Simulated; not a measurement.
**H8OSi3: density, localisation and related maps**

```xyz
12

Si   -1.2556   -0.5378   -0.1070
Si    0.6054   -1.8468    0.4699
H    -1.8812   -1.0710   -1.3473
O    -0.8424    1.0295   -0.3597
Si    0.3777    2.1166   -0.3579
H    -2.2689   -0.5956    0.9813
H     1.6272   -1.8297   -0.6118
H     1.2355   -1.3551    1.7252
H     0.1570   -3.2511    0.6801
H     1.6566    1.4397   -0.0080
H     0.4956    2.7249   -1.7063
H     0.0932    3.1763    0.6415
```

The product side of a reaction path; geometry: PBE0-D4/def2-TZVP.

Computed with RKS PBE0-D4/def2-TZVPP.

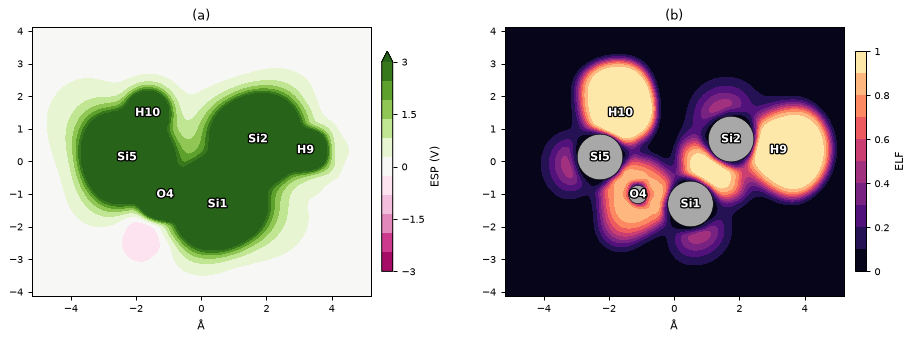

Figure 1. (a) molecular electrostatic potential; (b) ELF on the plane of atoms Si1, Si2 and H9. Grey discs cover the atomic cores in the ELF map.

**Describe what can be read from this map.**

The section cuts through Si, O and H sites.
Si–O (1.63 Å): the ELF peaks at about 0.85 between the atoms; a shared but strongly polarised pair.
Si–Si (2.35 Å): the ELF peaks at about 1 between the atoms, as expected for localised, covalent bonding.
Si–H (1.49 Å): the ELF climbs to about 1 towards the hydrogen, as it does in any bond to H.
The ELF also peaks beside O4, away from the bonds: lone-pair regions.
In this plane, outside the dense part of the molecule, the potential is most negative (−0.8 V) near O4.

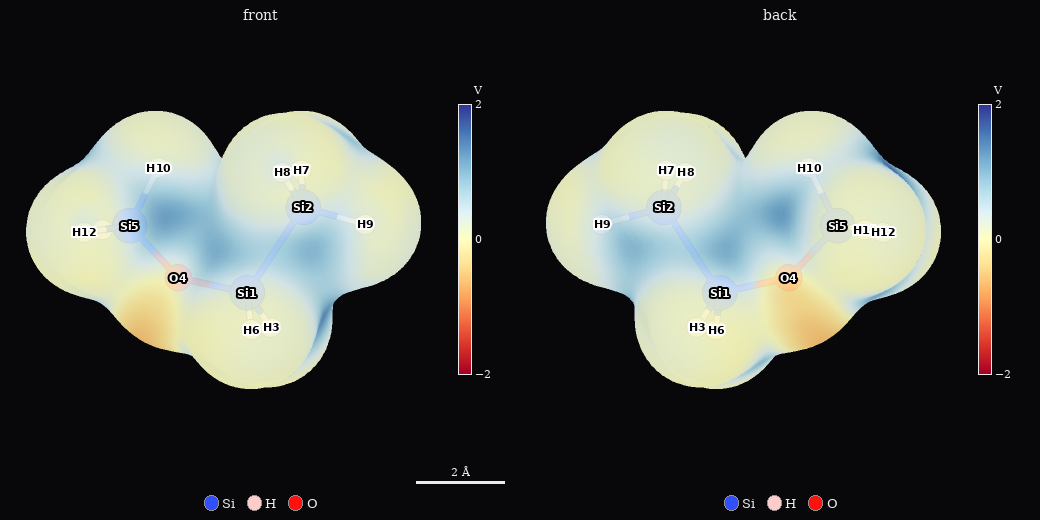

Figure 2. The molecular electrostatic potential painted on the density surface at 0.002 e/bohr³, seen from the front and from behind; the colour scale runs from red (negative) to blue (positive).

**Which sites attract a positive test charge, and which a negative one?**

A positive charge is drawn to the negative regions and a negative charge to the positive ones. The most negative region (about −0.6 V, or −14 kcal/mol for a unit charge) lies over O4, the most positive (about +1.5 V, or +35 kcal/mol for a unit charge) over Si1 and Si5.

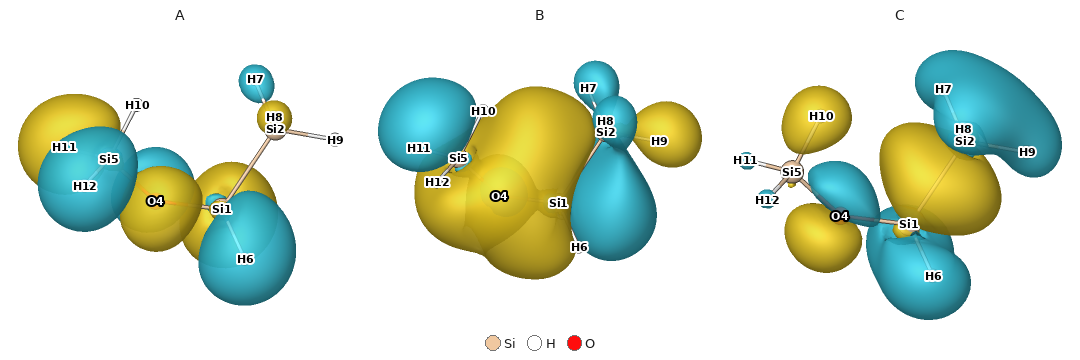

Figure 3. Three frontier orbitals at ±0.06 Å⁻³ᐟ² (yellow and cyan are the two phases), in no order.

**Order the three orbitals by energy and name them.**

A is the HOMO−1 (−8.70 eV). By Hirshfeld shares it lies mainly on O4 (about 30 %), Si1 (about 15 %), Si5 (about 15 %), H3 (about 10 %), H6 (about 10 %), H11 (about 10 %) and H12 (about 10 %). C is the HOMO (−7.99 eV). Its weight (Hirshfeld) is mainly on Si2 (about 35 %), Si1 (about 30 %) and O4 (about 15 %). B is the LUMO (−0.62 eV). Its weight (Hirshfeld) is mainly on Si1 (about 30 %), Si5 (about 20 %), Si2 (about 15 %) and O4 (about 10 %).

**What is the HOMO–LUMO gap?**

7.37 eV between the orbital energies.

The PBE0-D4/def2-TZVPP run behind this (12 atoms in its input) took 3.6 s of wall time on 4 threads of Arm Neoverse V2. Launch command: `dft run in.yaml --threads 4 --pin off --events-out ev --progress --plain --max-ram 9574MiB`. The host was shared, so the time is rough. The program was a development build.
